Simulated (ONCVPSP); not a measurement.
**Pseudopotential generation for Zn**

System: zinc (Zn, Z = 30), core [Ne], reference valence 3s2 3p6 3d10 4s1.75 (an ion of charge +0.25), valence charge 20.
Method: ONCV potential, LDA (Perdew-Wang 92), scalar-relativistic, made with ONCVPSP 4.0.1.

### Input
```
# ATOM AND REFERENCE CONFIGURATION
# atsym  z   nc   nv     iexc    psfile
  Zn 30.00    3    4  -001012      upf
#
#   n    l    f
    1    0    2.00
    2    0    2.00
    2    1    6.00
    3    0    2.00
    3    1    6.00
    3    2   10.00
    4    0    1.75
#
# PSEUDOPOTENTIAL AND OPTIMIZATION
# lmax
    3
#
#   l,   rc,      ep,       ncon, nbas, qcut
    0    0.40    0.00    4    8   37.00
    1    0.80    0.00    3    7   17.30
    2    1.20    0.00    4    9   13.30
    3    1.20    0.14    4    9   10.40
#
# LOCAL POTENTIAL
# lloc, lpopt,  rc(5),   dvloc0
    4    5    0.30    4.00
#
# VANDERBILT-KLEINMAN-BYLANDER PROJECTORs
# l, nproj, debl
    0    3    0.80
    1    2    1.70
    2    3    1.70
    3    2    0.60
#
# MODEL CORE CHARGE
# icmod, fcfact, rcfact
    3    5.75    1.10
#
# LOG DERIVATIVE ANALYSIS
# epsh1, epsh2, depsh
   -6.00    5.00    0.04
#
# OUTPUT GRID
# rlmax, drl
    6.00    0.01
#
# TEST CONFIGURATIONS
# ncnf
    4
# nvcnf
#   n    l    f
    4
    3    0    2.00
    3    1    6.00
    3    2   10.00
    4    0    2.00
#
    4
    3    0    2.00
    3    1    6.00
    3    2   10.00
    4    0    1.00
#
    4
    3    0    2.00
    3    1    6.00
    3    2   10.00
    4    0    0.00
#
    4
    3    0    2.00
    3    1    6.00
    3    2   10.00
    4    0    1.50
#
```

Hardware: 1 CPU thread, shared host.

Run as:
```bash
oncvpsp.x < Zn.dat > Zn.out
```

### Output (extracts)
```
ONCVPSP  (Optimized Norm-Conservinng Vanderbilt PSeudopotential)
scalar-relativistic version 4.0.1

#   n    l    f        energy (Ha)
    1    0    2.00    -3.4946710E+02
    2    0    2.00    -4.2570732E+01
    2    1    6.00    -3.6958504E+01
    3    0    2.00    -4.8104441E+00
    3    1    6.00    -3.1434643E+00
    3    2   10.00    -4.6626345E-01
    4    0    1.75    -2.9905372E-01

Reference configufation results
  iterations    31
  all-electron total energy (Ha)   -1.79325432D+03

Begin loop to  construct optimized pseudo wave functions
and semi-local pseudopoentials for all angular momenta

   Wellstate for l =  0  n =  5
     eigenvalue =   0.5009
     asymptotic potential =   1.0009
     half-point radius =  4.7484

Calculating optimized projector #   1

 for l=   0

    Fraction of norm inside rc  0.100776
    Optimizing pswf for qcut=  36.96 a_B^-1,  ecut= 682.84 Ha

optimize: ERROR ps0norm > uunorm, code will stop
```

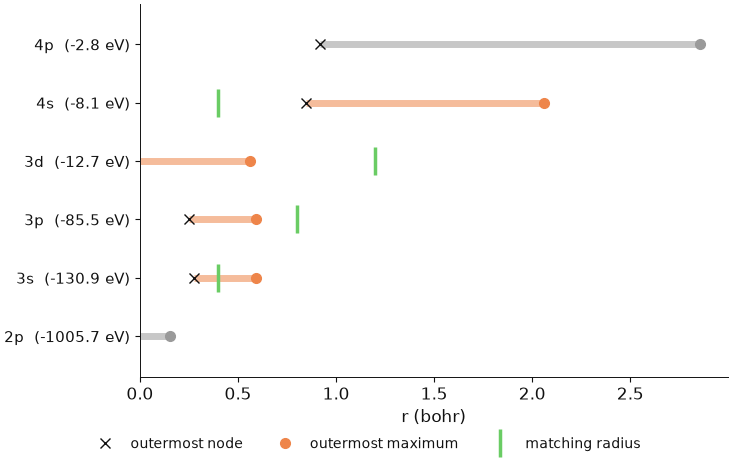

Outer shells of the all-electron reference atom: each bar runs from the outermost node (or the nucleus) to the outermost maximum of u(r); the tick is the radius chosen for the pseudo-wave. Shells without a tick have no pseudo-wave of their own. Levels, nodes and maxima are from ld1.x, scalar-relativistic.

- Radii against the shells: 3s: 0.40 bohr, between node and maximum; 3p: 0.80 bohr, outside the maximum; 3d: 1.20 bohr, outside the maximum; 4s: 0.40 bohr, inside the outermost node.

### What the run reported

| quantity | value |
| --- | --- |
| outcome | ended with an error |

### Diagnosis

The generator stopped with the message “optimize: ERROR ps0norm > uunorm, code will stop”. In words: the continuity conditions at rc already need more norm inside rc than the all-electron wave has, so norm conservation cannot be met. It was at work on the s channel when it stopped.

The ONCVPSP run behind this lasted 0.22 s of wall time on one thread (processor not recorded).
